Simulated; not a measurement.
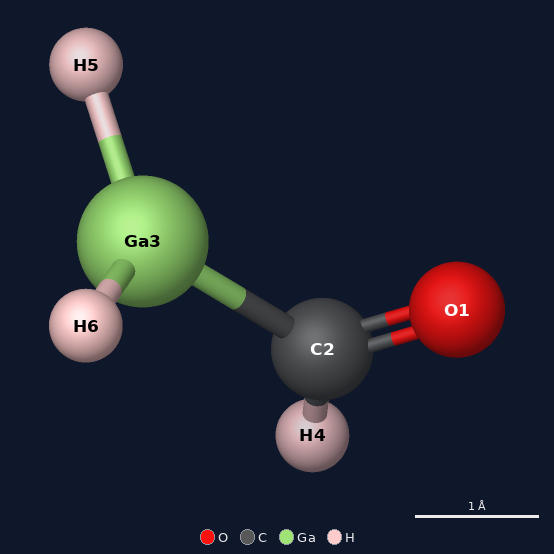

The atoms are numbered. The geometry was computed by an optimisation with PBE0-D4/def2-TZVP. No frequency run is at hand to confirm it as a minimum.

Which atoms are bonded, and how long are the bonds?

```json
{"bond": "O1–C2", "length (Å)": "1.210"}
{"bond": "C2–Ga3", "length (Å)": "2.014"}
{"bond": "C2–H4", "length (Å)": "1.116"}
{"bond": "Ga3–H5", "length (Å)": "1.566"}
{"bond": "Ga3–H6", "length (Å)": "1.566"}
```

Timing: the PBE0-D4/def2-TZVP relaxation behind this (6 atoms in its input) took 82 s of wall time on 2 threads of Arm Neoverse V1. The host was shared, and the program was a development build.
